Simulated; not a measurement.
```xyz
7

C    -2.7087   -1.4364   -0.3409
Br   -2.1771   -0.2310    2.6915
Ge   -1.9527    0.2828    0.3568
Zn    0.5382   -0.3238    0.2558
H    -2.3596   -2.3307    0.1956
H    -2.5132   -1.5475   -1.4201
H    -3.8019   -1.3708   -0.1961
```

Geometry: r2SCAN-D4/def2-SVP.

Theory: isolated molecule in a Gaussian basis; Kohn-Sham density functional theory, functional PBE0.

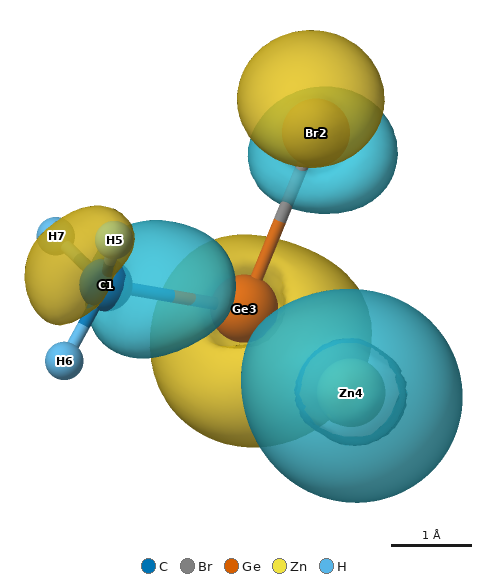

CH3BrGeZn. One frontier orbital at ±0.1 Å⁻³ᐟ² (yellow and cyan are the two phases), seen at a tilt.

Question: Which orbital is it: HOMO or LUMO?

Answer: The HOMO, at −6.17 eV. It lies mainly on Ge3 (about 45 %), Zn4 (about 25 %), Br2 (about 15 %) and C1 (about 10 %).

The run behind this (7 atoms in its input) took 16 s of wall time on 2 threads of Intel Xeon at 2.7 GHz. The host was shared with other jobs. The program was a development build.
